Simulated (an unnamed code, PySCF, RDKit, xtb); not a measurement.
# Which structure has the formula [C2H4]+?, part 2 of 2

Given the formula [C2H4]+ (charge +1, odd number of electrons) and nothing else, which arrangement of the atoms is the most stable in the gas at 200 K, and what are its properties?

xtb, the unnamed code and PySCF; isolated molecules.

## (12) Frequencies after a tight-binding relaxation (GFN2-xTB)

File start.xyz:

```xyz
6
c396a
C      0.631608    -0.826682    -1.320173
C     -0.753425    -0.735799    -1.386080
H      1.252756     0.014541    -0.940044
H      1.170636    -1.744163    -1.645165
H     -1.403734    -1.622043    -1.213892
H     -1.263261     0.226628    -1.613559
```

Launch:

```console
$ xtb start.xyz --gfn 2 --ohess tight --chrg 1 --uhf 1
```

What it wrote, shortened:

```text
* xtb version 6.7.1
[...]
          :  # basis functions                  12          :
[...]
          :  # electrons                        11          :
[...]
          :  Hamiltonian                  GFN2-xTB          :
[...]
          :  net charge                          1          :
          :  unpaired electrons                  1          :
[...]
   *** convergence criteria satisfied after 9 iterations ***
[...]
   *** GEOMETRY OPTIMIZATION CONVERGED AFTER 8 ITERATIONS ***
[...]
   *** convergence criteria satisfied after 3 iterations ***
[...]
         ::                     SUMMARY                     ::
         :::::::::::::::::::::::::::::::::::::::::::::::::::::
         :: total energy              -5.717117000469 Eh    ::
         :: gradient norm              0.000067804904 Eh/a0 ::
         :: HOMO-LUMO gap              4.222284043275 eV    ::
         ::.................................................::
         :: SCC energy                -5.837818831737 Eh    ::
         :: -> isotropic ES            0.126476897560 Eh    ::
         :: -> anisotropic ES         -0.023347744330 Eh    ::
         :: -> anisotropic XC          0.012084605445 Eh    ::
         :: -> dispersion             -0.000895438649 Eh    ::
         :: repulsion energy           0.120701831268 Eh    ::
         :: add. restraining           0.000000000000 Eh    ::
         :: total charge               1.000000000000 e     ::
         :::::::::::::::::::::::::::::::::::::::::::::::::::::
[...]
         6        1.0000           -0.6793635             -18.4864 (HOMO)
         7                         -0.5241974             -14.2641 (LUMO)
[...]
     #   Z          covCN         q      C6AA      α(0)
     1   6 C        2.828     0.005    27.900     8.655
     2   6 C        2.828     0.005    27.900     8.655
     3   1 H        0.924     0.247     0.887     1.473
     4   1 H        0.924     0.247     0.887     1.473
     5   1 H        0.924     0.247     0.887     1.473
     6   1 H        0.924     0.247     0.887     1.473
[...]
          | TOTAL ENERGY               -5.717117000470 Eh   |
          | TOTAL ENTHALPY             -5.668648787275 Eh   |
          | TOTAL FREE ENERGY          -5.693794365415 Eh   |
          | GRADIENT NORM               0.000067798098 Eh/α |
[...]
```

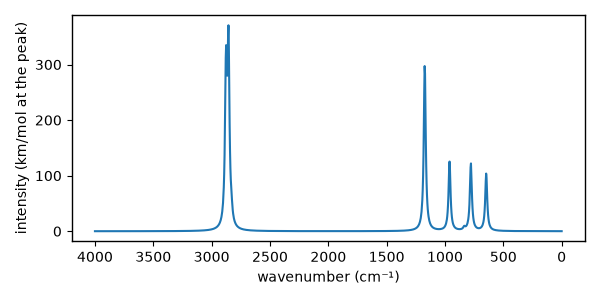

Harmonic infrared spectrum, unscaled, lines broadened by 10 cm⁻¹.

## (13) Electronic excitations (TD-B3LYP/def2-SVPD)

File geometry.xyz:

```xyz
6
C2H4
C      0.631608    -0.826682    -1.320173
C     -0.753425    -0.735799    -1.386080
H      1.252756     0.014541    -0.940044
H      1.170636    -1.744163    -1.645165
H     -1.403734    -1.622043    -1.213892
H     -1.263261     0.226628    -1.613559
```

File input.py:

```python
# [CH2][CH2+]
from pyscf import gto, dft, tdscf

mol = gto.M(
    atom='geometry.xyz',
    spin=1,
    charge=1,
    max_memory=1860,
    basis='def2-svpd',
    verbose=3,
)

mf = dft.UKS(mol, xc='b3lyp')
mf = mf.density_fit(auxbasis='def2-universal-jkfit')
mf.max_cycle = 100
mf.grids.level = 2
mf.kernel()
if not mf.converged:
    mf = mf.newton().run(mf.mo_coeff, mf.mo_occ)

e_tot = mf.e_tot
print('E(%s) = %.9f' % ('B3LYP', e_tot))

td = mf.TDA()
td.nstates = 5
td.kernel()
td.analyze()
roots = td.e * 27.211386
osc = td.oscillator_strength()
print('state   eV      nm      f')
for i, (w, f) in enumerate(zip(roots, osc), 1):
    print('%3d %9.4f %8.1f %9.5f' % (i, w, 1239.842 / w, f))
```

Launch:

```console
$ OMP_NUM_THREADS=1 python input.py
```

What it wrote:

```text
WARN: HOMO -0.278392833541456 >= LUMO -0.278392833541453

converged SCF energy = -78.1560669673547  <S^2> = 0.75446916  2S+1 = 2.0044642
E(B3LYP) = -78.156066967
Excitation energies (eV)
[3.79473797 4.70127992 4.94709478 6.04478548 6.89273448]

** Excitation energies and oscillator strengths **
state   eV      nm      f
  1    3.7947    326.7   0.00000
  2    4.7013    263.7   0.02314
  3    4.9471    250.6   0.00035
  4    6.0448    205.1   0.04057
  5    6.8927    179.9   0.02445
```

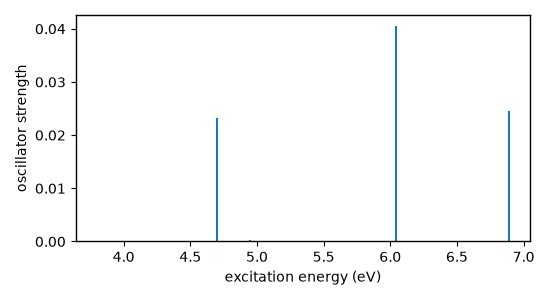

Vertical excitations as sticks.

The roots found:

```
excited state  energy (eV)  strength
            1        3.795    0.0000
            2        4.701    0.0231
            3        4.947    0.0003
            4        6.045    0.0406
            5        6.893    0.0244
```

## (14) One electron fewer at the same geometry (PBE0/def2-TZVPD)

File input.yaml:

```yaml
crystal:
  periodic: [false, false, false]
  atoms:
    - symbol: C
      position_ang: [0.631608, -0.826682, -1.320173]
    - symbol: C
      position_ang: [-0.753425, -0.735799, -1.386080]
    - symbol: H
      position_ang: [1.252756, 0.014541, -0.940044]
    - symbol: H
      position_ang: [1.170636, -1.744163, -1.645165]
    - symbol: H
      position_ang: [-1.403734, -1.622043, -1.213892]
    - symbol: H
      position_ang: [-1.263261, 0.226628, -1.613559]
basis:
  gaussian:
    orbitals: def2-TZVPD
total_charge: 2
hamiltonian:
  xc: pbe0
```

Launch:

```console
$ dft run input.yaml --threads 1 --pin off --max-ram 2610MiB --events-out events.jsonl --progress --plain --runs-dir runs
```

What it wrote:

```text
Warning: RAYON_NUM_THREADS=1 ignored (pool sized by the plan → 1); use --threads N
[... 2 set-up lines as earlier in the session ...]
  parameter a = 0.25
  parameter kappa = 0.804
  parameter beta = 0.06672455060314922
  exchange = (1 - a)*pbe_x(kappa = kappa, mu = beta*pi^2/3) + a*exact_x
  correlation = pbe_c(beta = beta)
552 factors; their error is unknown
mean field evaluation 1: about -2100.5849 eV, gradient 5.1e1 eV
mean field evaluation 2: about -2103.1390 eV, gradient 4.0e1 eV
mean field evaluation 4: about -2107.0618 eV, gradient 4.6e-1 eV
mean field evaluation 8: about -2107.0274 eV, gradient 5.2e-1 eV
mean field evaluation 16: about -2107.0279 eV, gradient 3.8e-6 eV
mean field -2107.02786991 eV, -77.4318460242 hartree, gradient 3.8e-6 eV, S^2 0.000000; 0 other end points of the search recorded, 0 dependent functions left out
reference -2107.02789125 eV, -77.4318468088 hartree; 7, 7 occupied and 103, 103 virtual orbitals, 552 factors
Total energy: -2107.02789125 eV, -77.4318468088 hartree
```

It took 2.8 s on 1 thread of Intel Xeon at 2.50GHz (Skylake/Cascade Lake), shared host.

Difference from the parent: 19.09 eV. Only this spin of the product was run; a higher spin can lie lower.

## (15) One electron more at the same geometry (PBE0/def2-TZVPD)

input.yaml, as its differences from that of step 14:

```diff
@@ -16,6 +16,4 @@
 basis:
-  gaussian:
-    orbitals: def2-TZVPD
-total_charge: 2
-hamiltonian:
-  xc: pbe0
+  gaussian: {orbitals: def2-TZVPD}
+hamiltonian: {xc: {name: PBE0}}
+scf: {lower_state_search: "off"}
```

Launch:

```console
$ dft run input.yaml --threads 1 --pin off --max-ram 2610MiB --events-out events.jsonl --progress --plain --runs-dir runs
```

What it wrote, shortened:

```text
Warning: RAYON_NUM_THREADS=1 ignored (pool sized by the plan → 1); use --threads N
[... 2 set-up lines as earlier in the session ...]
[...]
552 factors; their error is unknown
[...]
mean field -2135.66800742 eV, -78.4843516648 hartree, gradient 2.0e-6 eV, S^2 0.000000; 0 other end points of the search recorded, 0 dependent functions left out
reference -2135.66803326 eV, -78.4843526146 hartree; 8, 8 occupied and 102, 102 virtual orbitals, 552 factors
Total energy: -2135.66803326 eV, -78.4843526146 hartree
Checks for a lower state left out: stability, starts, cluster_reference, orbital_swaps, neighbouring_geometries, increment
```

Wall time 1.7 s (1 thread of Intel Xeon at 2.50GHz (Skylake/Cascade Lake), shared host).

Parent less the species with the added electron: 9.55 eV.

## (16) The quartet at the same geometry (PBE0/def2-TZVPD)

File input.yaml:

```yaml
crystal:
  periodic: [false, false, false]
  atoms:
    - {symbol: C, position_ang: [0.631608, -0.826682, -1.320173]}
    - {symbol: C, position_ang: [-0.753425, -0.735799, -1.386080]}
    - {symbol: H, position_ang: [1.252756, 0.014541, -0.940044]}
    - {symbol: H, position_ang: [1.170636, -1.744163, -1.645165]}
    - {symbol: H, position_ang: [-1.403734, -1.622043, -1.213892]}
    - {symbol: H, position_ang: [-1.263261, 0.226628, -1.613559]}
basis:
  gaussian: {orbitals: def2-TZVPD}
total_charge: 1
magnetization: {spin_polarized: true, initial_magnetization: 3}
hamiltonian: {xc: pbe0}
```

Launch:

```console
$ dft run input.yaml --threads 1 --pin off --max-ram 2610MiB --events-out events.jsonl --progress --plain --runs-dir runs
```

What it wrote, shortened:

```text
Warning: RAYON_NUM_THREADS=1 ignored (pool sized by the plan → 1); use --threads N
[... 7 set-up lines as earlier in the session ...]
552 factors; their error is unknown
mean field evaluation 1: about -2113.6310 eV, gradient 3.7e1 eV
mean field evaluation 2: about -2115.2300 eV, gradient 3.0e1 eV
mean field evaluation 4: about -2119.9847 eV, gradient 2.0e-1 eV
mean field evaluation 8: about -2119.9780 eV, gradient 2.8e-2 eV
mean field evaluation 16: about -2119.1466 eV, gradient 6.1e0 eV
mean field -2119.97796294 eV, -77.9077531653 hartree, gradient 1.4e-5 eV, S^2 3.756036; 2 other end points of the search recorded, 0 dependent functions left out
reference -2119.97798825 eV, -77.9077540954 hartree; 9, 6 occupied and 101, 104 virtual orbitals, 552 factors
Total energy: -2119.97798825 eV, -77.9077540954 hartree
```

It took 5.4 s on 1 thread of Intel Xeon at 2.50GHz (Skylake/Cascade Lake), shared host.

It lies 6.14 eV above the doublet.

## (17) Stability of the SCF solution (PBE0/def2-SVP)

File input.xyz:

```xyz
6
C2H4
C      0.631608    -0.826682    -1.320173
C     -0.753425    -0.735799    -1.386080
H      1.252756     0.014541    -0.940044
H      1.170636    -1.744163    -1.645165
H     -1.403734    -1.622043    -1.213892
H     -1.263261     0.226628    -1.613559
```

File input.py:

```python
from pyscf import gto, dft

mol = gto.M(
    atom='input.xyz',
    verbose=3,
    basis='def2-svp',
    spin=1,
    charge=1,
    max_memory=1860,
)

ks = dft.UKS(mol, xc='pbe0')
ks = ks.density_fit(auxbasis='def2-universal-jkfit')
ks.max_cycle = 100
ks.grids.level = 3
ks.kernel()
if not ks.converged:
    ks = ks.newton().run(ks.mo_coeff, ks.mo_occ)

etot = ks.e_tot
print('Final energy', etot)
mo_i, mo_e, stable_i, stable_e = ks.stability(internal=True, external=True, return_status=True)
print('stable: internal', stable_i, 'external', stable_e)
```

Launch:

```console
$ OMP_NUM_THREADS=1 python input.py
```

What it wrote:

```text
WARN: HOMO -0.277326389411761 >= LUMO -0.277326389411761

converged SCF energy = -78.0479932582983  <S^2> = 0.75577303  2S+1 = 2.0057647
Final energy -78.04799325829828
<class 'pyscf.df.df_jk.DFUKS'> wavefunction is stable in the internal stability analysis
<class 'pyscf.df.df_jk.DFUKS'> wavefunction is stable in the real -> complex stability analysis
<class 'pyscf.df.df_jk.DFUKS'> wavefunction has an UHF/UKS -> GHF/GKS instability
stable: internal True external False
```

The stability test raises a flag; for an open shell a flag towards a general spinor solution can be the free rotation of the spin.

## (18) Results

What follows sums up all 2 parts.

| quantity | value |
| --- | --- |
| lowest structure found | [CH2][CH2+], doublet, D2 |
| funnel | 2 starts, 2 minima at GFN2-xTB, 2 screening runs, 2 relaxed, 1 ranked |
| harmonic wavenumbers, lowest and highest (PBE-D3(BJ)/def2-SVP) | 718 and 3111 cm⁻¹ |
| rotational constants, same geometry | 4.649, 0.9122, 0.7847 cm⁻¹ |
| HOMO energy (highest over α and β) (PBE0/def2-TZVPD) | -16.24 eV |
| LUMO energy (lowest over α and β) (PBE0/def2-TZVPD) | -12.04 eV |
| lowest excitation (TD-B3LYP/def2-SVPD) | 3.79 eV (f = 0.000) |
| strongest of the states computed, same level | 6.04 eV (f = 0.041) |
| vertical ionisation energy (to the singlet ion of charge +2) | 19.09 eV |
| vertical recombination energy (electron added) | 9.55 eV |
| vertical quartet less doublet | +6.14 eV |

In words: The lowest structure found is `[CH2][CH2+]`. Only this structure reached the final ranking, so no rival was compared at the last level. The stability test raises a flag; for an open shell a flag towards a general spinor solution can be the free rotation of the spin. The search is not exhaustive (a finite list of starts, one conformer a finalist), so a lower isomer can't be ruled out. Patterns outside the rules of the enumeration were met only by chance.
